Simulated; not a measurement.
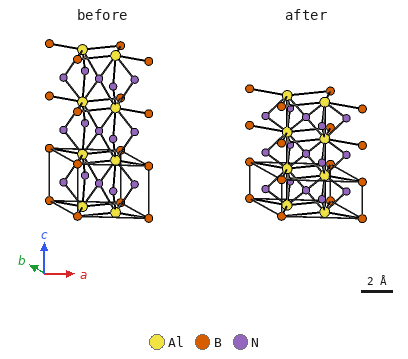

The structure of a crystal of Al₂BN₃ (a generated structure, set up in P6/mmm) (coarse preliminary run) before (left) and after (right) a relaxation, at one scale.

Style: ball-and-stick. Shown: the cell of the calculation, repeated 1 × 1 × 3 with one cell outlined, slightly off an axis.

Computed with DFT PBE, scalar-relativistic, plane waves, PAW. Set-up: plane-wave cutoff 420 eV; k-point mesh 6 × 6 × 6; occupations gaussian; smearing width 0.1 eV; no spin polarisation; cell and atoms relaxed; force threshold 0.04 eV/Å; at most 70 steps.

**What changed between the two?**

The atoms keep their places relative to the cell (all moves are under 0.005 Å). Cell: a = b 4.729 → 5.371 Å (+13.6 %), c 3.554 → 2.485 Å (−30.1 %). Volume −9.8 %. Near-neighbour distances that change, for instance: Al–Al 3.554 → 2.485 Å, Al–B 2.730 → 3.101 Å, Al–N 2.241 → 1.987 Å. Among the angles between lasting bonds that change: Al–N–Al 104.9° → 77.4°, Al–N–Al 75.1° → 102.6°, N–Al–N 104.9° → 77.4°. The space group stays P6/mmm (No. 191). After 15 accepted moves (20 points after the start) the energy has fallen by 4.632 eV per cell of the calculation. All forces vanish by symmetry, so only the cell relaxes. Pressure: −19.52 GPa at the start and 0.12 GPa at the end. The line search rejected the trial steps at points 6, 13, 17 of the run, counted from 0. The SCF was repeated twice at an unchanged geometry on a basis and grid sized afresh for the cell, which shifted the energy by 90.3 meV per cell of the calculation at most.

The PBE cell relaxation behind this (6 atoms in its input) took 48 s of wall time on one thread of Arm Neoverse V1, with a peak memory of 0.33 GiB. Command: `dft run input.yaml --threads 1 --pin off --max-ram 2560MiB --backend cpu --events-out ev --progress --plain --runs-dir out`. The host was shared with other jobs. The program was a development build.
